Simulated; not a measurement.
**ZrTeSe monolayer, Janus: the cell at rest**

Aim: bring ZrTeSe monolayer, Janus to small forces and stress, as phonons need.

Program: an electronic-structure code. Level of theory: DFT PBE, scalar-relativistic, plane waves, PAW. Results are calculated unless marked as measured.

## (1) Starting point

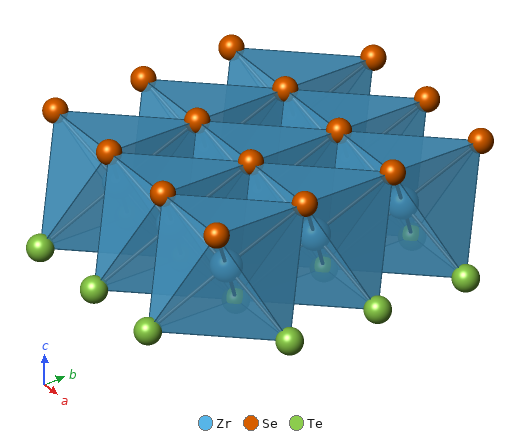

Start, viewed slightly off an axis; zirconium blue, selenium orange, tellurium green. 2×2×1 cells are drawn. Some periodic images of atoms are drawn too.

The cell holds 3 atoms: 1 Zr, 1 Se and 1 Te. Cell: a = 3.750 Å, b = 3.750 Å, c = 20.000 Å, α = 90.0°, β = 90.0°, γ = 120.0°. Vacuum lies along c.

## (2) Probe on a coarse mesh

A quick single point on a coarse mesh tells whether the cell has a gap and how far it is from rest, which sets the k mesh and smearing that follow.

The program solves this slab on a cell height of its own, 30.0 Å, in place of the one typed.

Input file input.yaml:

```yaml
crystal:
  lattice:
    - [3.75, 0.0, 0.0]
    - [-1.875, 3.2476, 0.0]
    - [0.0, 0.0, 20.0]
  atoms:
    - { symbol: Zr, position: [0.0, 0.0, 0.5] }
    - { symbol: Se, position: [0.333333, 0.666667, 0.575] }
    - { symbol: Te, position: [0.666667, 0.333333, 0.42] }
  periodic: [true, true, false]
kpoints:
  mp_grid: { grid: [6, 6, 1] }
hamiltonian:
  xc: pbe
scf:
  occupations: { method: gaussian, width: 0.1 }
output:
  forces: true
  stress: true
  eigenvalues: true
```

Launch:

```bash
$ dft run input.yaml --threads 8 --pin off --max-ram 14336MiB --backend cpu --events-out ev --progress --plain --runs-dir out
```

Numbers of over 12 decimals in the logs are rounded to 6 here.

The log of the run:

```text
[...]
k-point 0: bands = [... 18 lower, -7.9378, -6.4099, -4.7897, -4.7897, -4.2808, -4.2808, -3.5919, -0.8503, ... 1 higher]
  k-point 1: bands = [... 18 lower, -7.7984, -6.8104, -5.8445, -5.7703, -4.2487, -3.2416, -2.9994, -1.3704, ... 1 higher]
  k-point 2: bands = [... 18 lower, -8.1958, -7.7383, -6.3136, -6.2216, -4.7295, -2.7223, -2.4371, -0.7795, ... 1 higher]
  k-point 6: bands = [... 18 lower, -8.9687, -7.4832, -7.3749, -7.2664, -3.4823, -2.7822, -2.6427, -1.0563, ... 1 higher]
[key lines of the parts left out:]
SCF converged after 7 iterations
Free energy (F): -16635.525454 eV
Fermi energy:    -4.872869 eV
P = ½ c Tr σ = 8.4680 N/m
```

Run time: 1 s. Hardware: 8 threads of Arm Neoverse V2, shared host; peak memory 0.79 GiB.

Numbers from this step:

| Quantity | Value |
| --- | --- |
| gap on the k-mesh | 0 eV |
| area per atom | 4.059 Å² |

The coarse mesh shows no gap.

## (3) Coarse relaxation

The start is far from rest, so a relaxation with loose tolerances brings it close first.

The program solves this slab on a cell height of its own, 30.0 Å, in place of the one typed.

Edit input.yaml of step 2 so:

```diff
@@ -20 +20,6 @@
   eigenvalues: true
+relax:
+  adjacent_minimum: "off"
+  f_tol: 0.05
+  max_steps: 80
+  cell: { stress_2d_tol: 0.02 }
```

The log of the run:

```text
[...]
Crystal: 3 atoms, lattice volume = 365.355 Å³
Basis set: ecut = 420 eV, 7157 PW (Γ), exchange–correlation on 54×54×432 points (8 copies of the dense FFT grid, shifted against one another)
Bands: 27, of which v1, the nominal top of the filled ones, is band 22 counted from 1 (21 counted from 0)
Symmetry: 6 space group operations
[...]
F+E_penalty+E_count = -16636.22135190 eV   max|allowed force component| = 1.369e-2 eV/Å   (the final SCF, on the basis selected at the relaxed cell)
  cell:  # Å, volume = 389.1041 Å³
    - [3.869964, 0.0, 0]
    - [-1.934982, 3.351487, 0]
    - [0, 0, 30.0]
  atoms:
    - { symbol: Zr, position: [0, 0, 0.336763] }
    - { symbol: Se, position: [0.333333, 0.666667, 0.386527] }
    - { symbol: Te, position: [0.666667, 0.333333, 0.273376] }
[key lines of the parts left out:]
SCF converged after 9 iterations
Free energy (F): -16636.221352 eV
Fermi energy:    -4.873488 eV
P = ½ c Tr σ = 0.0172 N/m
```

Run time: 6.9 s. Hardware: 8 threads; peak memory 0.85 GiB; 47 s of CPU time.

The steps of the relaxation:

```csv
step,energy less that of the first step (eV),largest force component (eV/Å),volume (Å³)
1,0.0000,3.6713,365.36
2,-0.6323,0.6470,370.56
3,-0.6584,0.7904,384.09
4,-0.6945,0.1195,389.98
5,-0.6952,0.0139,389.10
6*,-0.6959,0.0137,389.10
```

Relaxation steps marked * repeat the geometry before them on a plane-wave basis chosen anew for their cell, so energy and pressure can jump there.

Forces are held to the 6 operations that the run works with; a distortion that breaks them can't arise in this run.

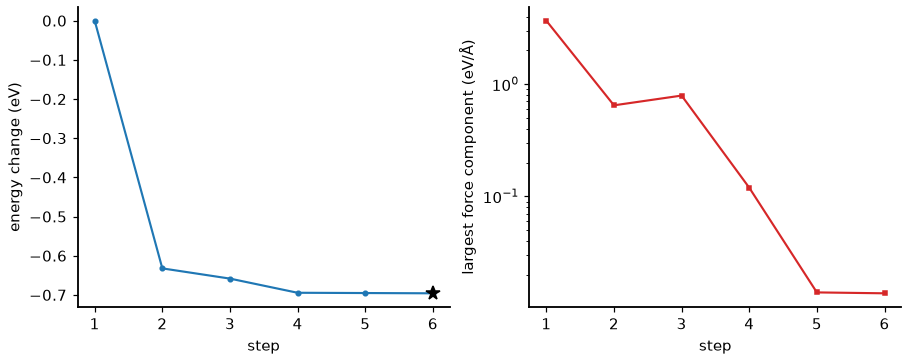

Energy and largest force along the relaxation. Stars mark steps on a basis chosen anew.

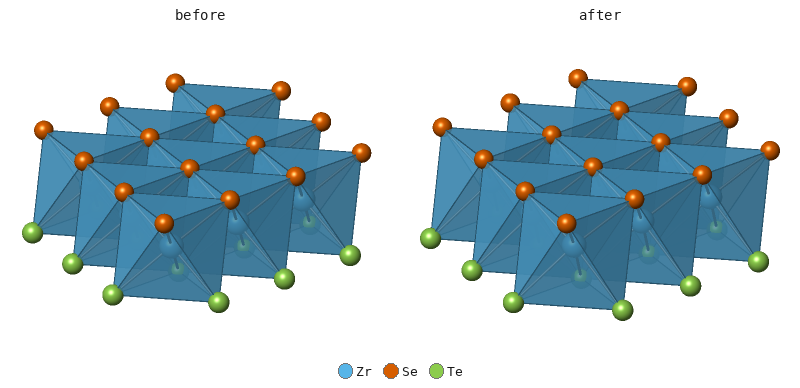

The structure before and after the relaxation, drawn at the same scale.

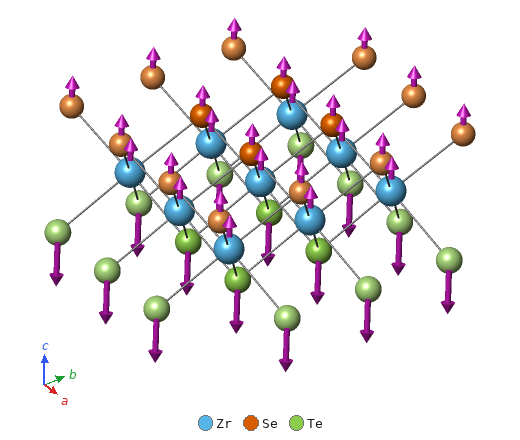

Displacements in the relaxation, exaggerated, measured against the changing cell; the longest in the cell stands for 0.20 Å. 2×2×1 cells are drawn. Some periodic images of atoms are drawn too.

```csv
cell as run,before,after,change
a (Å),3.750,3.870,+3.2 %
b (Å),3.750,3.870,+3.2 %
```

The atoms that moved most (Å, along periodic axes as changes of fractional coordinates times the final cell, across vacuum about the mean position):

```csv
atom,dx,dy,dz,length
Te3,0.000,0.000,-0.199,0.199
Zr1,0.000,0.000,0.103,0.103
Se2,0.000,0.000,0.096,0.096
```

The relaxed structure:

```
Zr Se Te
1.0
     3.86996    0.00000    0.00000
    -1.93498    3.35149    0.00000
     0.00000    0.00000   30.00000
Zr Se Te
1 1 1
Direct
  0.00000 0.00000 0.33676
  0.33333 0.66667 0.38653
  0.66667 0.33333 0.27338
```

This step gave:

```yaml
area_per_atom: 4.323 Å²
```

The relaxation ends with a largest force component of 0.014 eV/Å.

## (4) Bringing the structure to rest

The cell and atoms are relaxed, since residual forces and stress would shift the frequencies.

Input file input.yaml:

```yaml
crystal:
  lattice:
    - [3.8699643326, 0.0, 0.0]
    - [-1.9349821663, 3.3514874237, 0.0]
    - [0.0, 0.0, 30.0]
  atoms:
    - { symbol: Zr, position: [0.0, 0.0, 0.3367630217] }
    - { symbol: Se, position: [0.3333333333, 0.6666666667, 0.3865273942] }
    - { symbol: Te, position: [0.6666666667, 0.3333333333, 0.2733762507] }
  periodic: [true, true, false]
kpoints:
  mp_grid: { grid: [12, 12, 1] }
hamiltonian:
  xc: pbe
scf:
  occupations: { method: gaussian, width: 0.1 }
output:
  forces: true
  stress: true
  eigenvalues: true
  write_density: true
  write_potential: true
  elf: true
  volumetric_format: npy
relax:
  adjacent_minimum: "off"
  f_tol: 0.005
  max_steps: 80
  cell: { stress_2d_tol: 0.02 }
```

The log of the run:

```text
[...]
Crystal: 3 atoms, lattice volume = 389.104 Å³
Basis set: ecut = 420 eV, 7685 PW (Γ), exchange–correlation on 54×54×432 points (8 copies of the dense FFT grid, shifted against one another)
Bands: 27, of which v1, the nominal top of the filled ones, is band 22 counted from 1 (21 counted from 0)
Symmetry: 6 space group operations
[...]
k-points: 19 of 144 (time reversal used)
[...]
SCF iter   1: F=—  HF=-16636.246137 eV  |F-HF|=—  |Δ(HF+E_count)|=         —  Δρ=1.39e-3  dr2=9.53e-2  ethr=1.77e-3  ⟨swp⟩=11.3  Hψ=3106  notcnv=0
[...]
SCF iter   8: F=-16636.237741 eV  HF=-16636.237741 eV  |F-HF|=4.91e-8  |Δ(HF+E_count)|=   1.05e-7  Δρ=4.31e-6  dr2=8.45e-8  ethr=2.27e-10  ⟨swp⟩=20.3  Hψ=5486  notcnv=0
SCF 1 converged in 8 iterations: F = -16636.237741 eV  dr2 = 8.45e-8
[...]
relax step   1: F+E_penalty+E_count = -16636.23774103 eV  Δ(F+E_penalty+E_count) = +0.000e0 eV  max|allowed force component| = 6.030e-2 eV/Å  Δτ_max = 0.0000 Å  P = +0.218 N/m  Ω = 389.104 Å³  fix = [c, alpha, beta]  reactions: c +0.000 N/m  (8 SCF iters, dr2 threshold 1.00e-7 eV, accepted)
Crystal: 3 atoms, lattice volume = 392.521 Å³
Basis set: ecut = 420 eV, 7793 PW (Γ), exchange–correlation on 54×54×432 points (8 copies of the dense FFT grid, shifted against one another)
[...]
SCF iter   6: F=-16636.238332 eV  HF=-16636.238332 eV  |F-HF|=1.69e-7  |Δ(HF+E_count)|=   1.03e-6  Δρ=3.53e-6  dr2=5.54e-8  ethr=5.17e-10  ⟨swp⟩=18.8  Hψ=5097  notcnv=0
SCF 2 converged in 6 iterations: F = -16636.238332 eV  dr2 = 5.54e-8
relax step   2: F+E_penalty+E_count = -16636.23833197 eV  Δ(F+E_penalty+E_count) = -5.909e-4 eV  max|allowed force component| = 9.966e-2 eV/Å  Δτ_max = 0.0241 Å  P = +0.243 N/m  Ω = 392.521 Å³  energy of the carried Pulay correction = -9.058e-5 eV  fix = [c, alpha, beta]  reactions: c +0.000 N/m  (6 SCF iters, dr2 threshold 2.27e-7 eV, accepted)
Crystal: 3 atoms, lattice volume = 392.309 Å³
Basis set: ecut = 420 eV, 7769 PW (Γ), exchange–correlation on 54×54×432 points (8 copies of the dense FFT grid, shifted against one another)
[...]
SCF iter   5: F=-16636.239194 eV  HF=-16636.239193 eV  |F-HF|=2.02e-7  |Δ(HF+E_count)|=   7.43e-7  Δρ=3.73e-6  dr2=6.14e-8  ethr=6.82e-10  ⟨swp⟩=16.3  Hψ=5409  notcnv=0
SCF 3 converged in 5 iterations: F = -16636.239194 eV  dr2 = 6.14e-8
relax step   3: F+E_penalty+E_count = -16636.23919354 eV  Δ(F+E_penalty+E_count) = -8.616e-4 eV  max|allowed force component| = 1.707e-2 eV/Å  Δτ_max = 0.0093 Å  P = +0.087 N/m  Ω = 392.309 Å³  energy of the carried Pulay correction = -8.498e-5 eV  fix = [c, alpha, beta]  reactions: c +0.000 N/m  (5 SCF iters, dr2 threshold 3.00e-7 eV, accepted)
[...]
relax step   4: F+E_penalty+E_count = -16636.23924366 eV  Δ(F+E_penalty+E_count) = -5.011e-5 eV  max|allowed force component| = 5.130e-3 eV/Å  Δτ_max = 0.0004 Å  P = +0.020 N/m  Ω = 392.848 Å³  energy of the carried Pulay correction = -9.921e-5 eV  fix = [c, alpha, beta]  reactions: c +0.000 N/m  (5 SCF iters, dr2 threshold 1.82e-8 eV, accepted)
[...]
relax step   5: F+E_penalty+E_count = -16636.23924331 eV  Δ(F+E_penalty+E_count) = +3.450e-7 eV  max|allowed force component| = 5.391e-4 eV/Å  Δτ_max = 0.0006 Å  P = -0.000 N/m  Ω = 393.078 Å³  energy of the carried Pulay correction = -1.053e-4 eV  fix = [c, alpha, beta]  reactions: c -0.000 N/m  (5 SCF iters, dr2 threshold 1.64e-9 eV, accepted)
[...]
SCF iter   8: F=-16636.239348 eV  HF=-16636.239348 eV  |F-HF|=5.31e-10  |Δ(HF+E_count)|=   4.49e-9  Δρ=5.49e-9  dr2=1.87e-13  ethr=1.00e-12  ⟨swp⟩=11.1  Hψ=2910  notcnv=0
SCF 6 converged in 8 iterations: F = -16636.239348 eV  dr2 = 1.87e-13
relax step   6: F+E_penalty+E_count = -16636.23934811 eV  Δ(F+E_penalty+E_count) = -1.048e-4 eV  max|allowed force component| = 5.299e-4 eV/Å  Δτ_max = 0.0000 Å  P = +0.000 N/m  Ω = 393.078 Å³  fix = [c, alpha, beta]  reactions: c +0.000 N/m  stress off target by 2.24e-5 N/m on what of the cell is left free  SCF on the basis re-selected at this cell (its energy is not comparable with the rows above)  (8 SCF iters)
[...]
WARN: The output density's exchange-correlation potential varies sharply where the density is thin. Do not read a vacuum level from v_tot or v_xc, or from such a field of the output density. On a cell that repeats whose density bears no net charge and no dipole along the vacuum's axis use v_es (v_loc + v_h of the components); under efield.dipole_correction with no amplitude use v_es + v_field, which holds any externa [...]
SCF converged after 8 iterations
Free energy (F): -16636.239348 eV
[...]
Internal energy: -16636.236462 eV  (E = F + TS)
E sigma→0 (E₀):  -16636.237905 eV
Entropy (-TS):   -0.002886 eV (-0.962 meV/atom)
Fermi energy:    -4.905175 eV
[...]
--- Forces (eV/Å), atoms counted from 1 ---
  atom   1  Zr     0.00000000     0.00000000     0.00052995
  atom   2  Se     0.00000000     0.00000000    -0.00048972
  atom   3  Te     0.00000000    -0.00000000    -0.00004008
  max |Σ_I F_I| component: 1.54e-7 eV/Å
--- 2D stress c σ (N/m, compression-positive) ---
        0.000022      -0.000000      -0.000000
       -0.000000       0.000022      -0.000000
       -0.000000      -0.000000       0.000000
  P = ½ c Tr σ = 0.0000 N/m
--- Band table (eV; the first three rows and the last of 19) ---
  k-point 0: bands = [... 18 lower, -7.7144, -6.5126, -4.7019, -4.7019, -4.2671, -4.2671, -3.7584, -1.1567, ... 1 higher]
  k-point 1: bands = [... 18 lower, -7.6924, -6.3465, -5.4002, -5.0631, -4.1626, -3.8927, -3.5377, -1.4993, ... 1 higher]
  k-point 2: bands = [... 18 lower, -7.6450, -6.5503, -6.0441, -5.4865, -4.2928, -3.4509, -3.2598, -1.9242, ... 1 higher]
  k-point 18: bands = [... 18 lower, -8.4652, -7.4173, -7.3591, -7.1098, -3.5241, -3.2413, -3.0676, -1.5570, ... 1 higher]
--- Relaxed structure (5 steps of the walk, 5 accepted, 1 SCFs on fresh bases) ---
[...]
cell:  # Å, volume = 393.0777 Å³
    - [3.889674, 7.294156853961049e-19, 0]
    - [-1.944837, 3.368557, 0]
    - [0, 0, 30.0]
  atoms:
    - { symbol: Zr, position: [0, 0, 0.336734] }
    - { symbol: Se, position: [0.333333, 0.666667, 0.386056] }
    - { symbol: Te, position: [0.666667, 0.333333, 0.273877] }
```

Wall time 16 s (8 threads); peak memory 1 GiB.

Relaxation path:

```csv
step,energy less that of the first step (eV),largest force component (eV/Å),volume (Å³)
1,0.0000,0.0603,389.10
2,-0.0006,0.0997,392.52
3,-0.0015,0.0171,392.31
4,-0.0015,0.0051,392.85
5,-0.0015,0.0005,393.08
6*,-0.0016,0.0005,393.08
```

Relaxation steps marked * repeat the geometry before them on a plane-wave basis chosen anew for their cell, so energy and pressure can jump there.

Forces are held to the 6 operations that the run works with; a distortion that breaks them can't arise in this run.

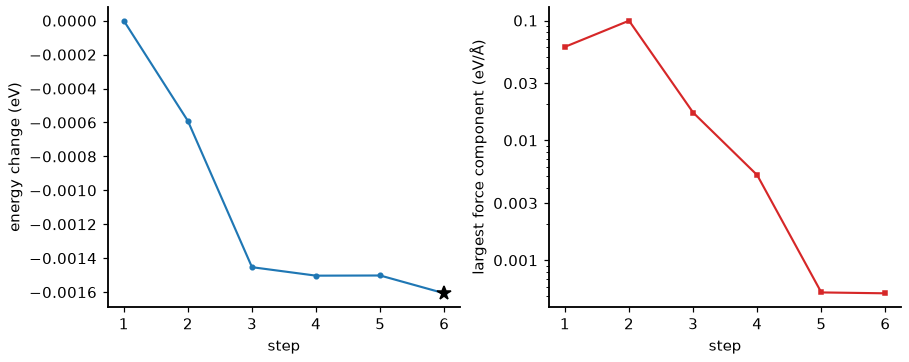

Energy and largest force along the relaxation. Stars mark steps on a basis chosen anew.

```csv
cell as run,before,after,change
a (Å),3.870,3.890,+0.5 %
b (Å),3.870,3.890,+0.5 %
```

The atoms that moved most (Å, along periodic axes as changes of fractional coordinates times the final cell, across vacuum about the mean position):

```csv
atom,dx,dy,dz,length
Te3,0.000,0.000,0.015,0.015
Se2,0.000,0.000,-0.014,0.014
```

The relaxed structure:

```
Zr Se Te
1.0
     3.88967    0.00000    0.00000
    -1.94484    3.36856    0.00000
     0.00000    0.00000   30.00000
Zr Se Te
1 1 1
Direct
  0.00000 0.00000 0.33673
  0.33333 0.66667 0.38606
  0.66667 0.33333 0.27388
```

This step gave:

```
area per atom : 4.368 Å²
```

(Continued in part 2 of 2.)

[Logs are printed without paths, hosts, clocks, repeated set-up lines and the standing remarks that a program may print on its own settings, such as how far it seeks lower states.]

[Hosts, paths, dates, database ids (printed as entryN), source tags and the programs' standing remarks are cut or masked in the printed files.]
